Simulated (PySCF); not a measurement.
## Two runs on C3H6O2Si

System: C3H6O2Si.
Method of run 1: TDDFT PBE0/def2-SVP, vertical, gas phase, core orbitals frozen in the response (PySCF 2.14.0).

The geometry comes from this level: PBE0-D3(BJ)/def2-SVP. Text and figures count atoms from 1; the logs count them from 0 in places.

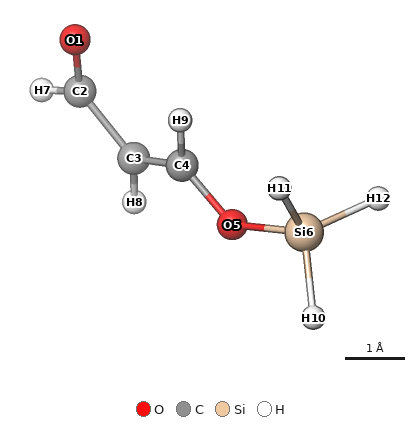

Figure 1. The structure as given in the input (ball-and-stick view, seen at a tilt; atoms are numbered from 1 in the order of the input). Bond lengths as drawn: C–C 1.35 to 1.46 Å, C–H 1.09 to 1.12 Å, C–O 1.21 to 1.33 Å, H–Si 1.48 to 1.49 Å and O–Si 1.69 Å.

**The input, run 1**
```
{"job": {"kind": "uv", "xc": "PBE0", "basis": "def2-SVP"}, "charge": 0, "multiplicity": 1}
O     -2.822184     0.407319    -0.976838
C     -2.466875    -0.696341    -0.626303
C     -1.140215    -1.025972    -0.100623
C     -0.219643    -0.051166     0.020301
O      1.004286    -0.251437     0.500310
Si     2.296862     0.839083     0.487586
H     -3.170951    -1.564527    -0.692329
H     -0.907341    -2.053925     0.186835
H     -0.488405     0.972973    -0.279876
H      3.113589     0.521308     1.685432
H      1.748481     2.225432     0.544743
H      3.089271     0.648245    -0.758929
```

The first line tells a small driver script what to run in PySCF; the rest is the geometry in Å.

Command:
```bash
OMP_NUM_THREADS=1 python <driver script> task.json out
```

Hardware: 1 CPU thread, shared host.

**Output (run 1)**
```
coarse grid: 10776 points
cycle   1  E = -556.8893164195  dE =  7.638e-01  |g| = 9.056e-01  |ddm| = 3.585e+00
cycle   2  E = -556.3909256014  dE =  4.984e-01  |g| = 1.792e+00  |ddm| = 3.498e+00
cycle   3  E = -557.0474169390  dE = -6.565e-01  |g| = 2.166e-01  |ddm| = 2.741e+00
cycle   4  E = -557.0558018759  dE = -8.385e-03  |g| = 1.024e-01  |ddm| = 3.003e-01
cycle   5  E = -557.0577342141  dE = -1.932e-03  |g| = 2.174e-02  |ddm| = 9.895e-02
cycle   6  E = -557.0578343226  dE = -1.001e-04  |g| = 8.036e-03  |ddm| = 2.694e-02
cycle   7  E = -557.0578474079  dE = -1.309e-05  |g| = 2.986e-03  |ddm| = 9.735e-03
cycle   8  E = -557.0578494333  dE = -2.025e-06  |g| = 9.048e-04  |ddm| = 3.391e-03
final grid: 100200 points
cycle   9  E = -557.1427028990  dE =  2.208e-06  |g| = 1.172e-02  |ddm| = 2.079e-02
cycle  10  E = -557.1426295740  dE =  7.333e-05  |g| = 2.256e-02  |ddm| = 3.286e-02
cycle  11  E = -557.1427294484  dE = -9.987e-05  |g| = 1.830e-03  |ddm| = 2.332e-02
cycle  12  E = -557.1427301280  dE = -6.796e-07  |g| = 2.215e-04  |ddm| = 1.711e-03
cycle  13  E = -557.1427301371  dE = -9.083e-09  |g| = 8.569e-05  |ddm| = 2.886e-04
cycle  14  E = -557.1427301385  dE = -1.431e-09  |g| = 3.685e-05  |ddm| = 1.190e-04
cycle  15  E = -557.1427301388  dE = -3.306e-10  |g| = 8.966e-06  |ddm| = 4.567e-05
converged SCF energy = -557.1427301388

Static polarisability (au): isotropic 64.714, principal 40.877 57.796 95.470

Singlet excitations
state   eV       nm        f      main configurations
  1   3.7539    330.3   0.00012   H->L 0.97
  2   5.5203    224.6   0.45474   H-1->L 0.95
  3   6.1260    202.4   0.00007   H-1->L+1 0.97
  4   6.4258    192.9   0.05243   H->L+1 0.97
  5   6.7815    182.8   0.00081   H-2->L 0.87
  6   7.3411    168.9   0.00112   H->L+5 0.51, H->L+2 0.35
  7   7.6295    162.5   0.00855   H-1->L+2 0.97
  8   7.9073    156.8   0.00555   H-1->L+3 0.57, H-3->L 0.19
  9   7.9357    156.2   0.02489   H-1->L+3 0.36, H-3->L 0.30, H->L+2 0.11
 10   7.9603    155.8   0.00077   H->L+2 0.31, H->L+3 0.26, H-3->L 0.14

Triplet excitations (Tamm-Dancoff, eV): 3.2341 3.2746 5.9832 6.0083
```

Run 2 used a changed input.

**The two runs side by side**

| quantity | run 1 | run 2 |
| --- | --- | --- |
| outcome | converged | converged |
| total energy (hartree) | −557.142730 | −557.463931 |
| HOMO (eV) | −7.08 | −7.22 |
| LUMO (eV) | −1.32 | −1.58 |
| dipole moment (D) | 3.32 | 3.54 |
| lowest excitation (eV) | 3.75 | 3.69 |
| SCF iterations | 15 | 15 |
| strongest computed line (eV) | 5.52 | 5.20 |
| basis functions | 118 | 196 |
| wall time (shared host) | 18 s | 41 s |

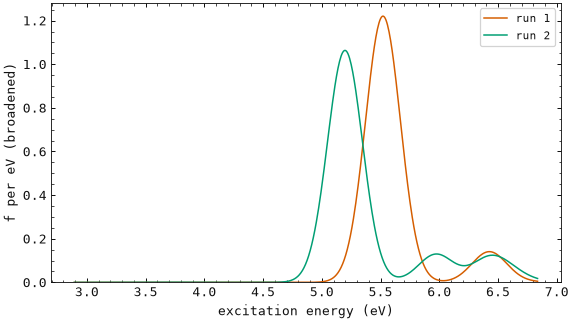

Figure 2. Absorption of the two runs from their computed states, each broadened by a Gaussian of 0.35 eV full width; the range ends where the shorter list of states ends.

Which change of the input explains these differences?

The change (lines with − go, lines with + come):
```diff
-"basis": "def2-SVP"
+"basis": "aug-cc-pVDZ"
```

The total energy of run 2 is 201.6 kcal/mol lower, which measures the change of settings and not a stability. The HOMO goes from −7.08 to −7.22 eV. The LUMO goes from −1.32 to −1.58 eV. The dipole moment goes from 3.32 to 3.54 D. The lowest excitation goes from 3.75 to 3.69 eV. The strongest computed line goes from 5.52 to 5.20 eV (the strongest in each run, whichever transition that is). Diffuse functions give room to the loosely bound empty orbitals, which lowers the LUMO. The number of SCF iterations is the same. The basis functions go from 118 to 196.

**Output (run 2)**
```
coarse grid: 10776 points
cycle   1  E = -557.2933525696  dE =  8.353e-01  |g| = 8.897e-01  |ddm| = 9.188e+00
cycle   2  E = -556.7793254450  dE =  5.140e-01  |g| = 1.809e+00  |ddm| = 4.699e+00
cycle   3  E = -557.4443838499  dE = -6.651e-01  |g| = 2.223e-01  |ddm| = 3.498e+00
cycle   4  E = -557.4530440027  dE = -8.660e-03  |g| = 1.038e-01  |ddm| = 4.930e-01
cycle   5  E = -557.4549962652  dE = -1.952e-03  |g| = 2.428e-02  |ddm| = 1.778e-01
cycle   6  E = -557.4551215054  dE = -1.252e-04  |g| = 8.733e-03  |ddm| = 6.184e-02
cycle   7  E = -557.4551377520  dE = -1.625e-05  |g| = 2.925e-03  |ddm| = 2.009e-02
cycle   8  E = -557.4551397064  dE = -1.954e-06  |g| = 9.310e-04  |ddm| = 7.462e-03
final grid: 100200 points
cycle   9  E = -557.4639069334  dE = -1.910e-06  |g| = 1.088e-02  |ddm| = 1.387e-01
cycle  10  E = -557.4638429449  dE =  6.399e-05  |g| = 2.107e-02  |ddm| = 5.220e-02
cycle  11  E = -557.4639301919  dE = -8.725e-05  |g| = 1.877e-03  |ddm| = 3.034e-02
cycle  12  E = -557.4639309157  dE = -7.238e-07  |g| = 2.928e-04  |ddm| = 3.732e-03
cycle  13  E = -557.4639309317  dE = -1.600e-08  |g| = 9.569e-05  |ddm| = 7.291e-04
cycle  14  E = -557.4639309334  dE = -1.716e-09  |g| = 4.051e-05  |ddm| = 2.457e-04
cycle  15  E = -557.4639309338  dE = -3.702e-10  |g| = 1.271e-05  |ddm| = 9.433e-05
converged SCF energy = -557.4639309338

Static polarisability (au): isotropic 76.987, principal 53.611 68.408 108.941

Singlet excitations
state   eV       nm        f      main configurations
  1   3.6926    335.8   0.00029   H->L 0.96
  2   5.1970    238.6   0.39621   H-1->L 0.94
  3   5.6812    218.2   0.00107   H-1->L+1 0.95
  4   5.9725    207.6   0.04784   H->L+1 0.94
  5   6.3964    193.8   0.01994   H-1->L+2 0.74, H->L+2 0.11, H-1->L+3 0.09
  6   6.4360    192.6   0.01750   H->L+2 0.45, H->L+3 0.31, H-1->L+2 0.12
  7   6.5835    188.3   0.00521   H-1->L+3 0.46, H->L+3 0.29, H->L+2 0.16
  8   6.5986    187.9   0.01029   H-1->L+3 0.32, H->L+3 0.30, H->L+2 0.18
  9   6.6407    186.7   0.00056   H-2->L 0.71, H-1->L+3 0.09
 10   6.8363    181.4   0.00163   H->L+4 0.65, H->L+10 0.09

Triplet excitations (Tamm-Dancoff, eV): 3.1973 3.2164 5.5690 5.9275
```

Hardware for the timed runs behind this: one thread of Arm Neoverse N1. The machines were shared with other jobs.
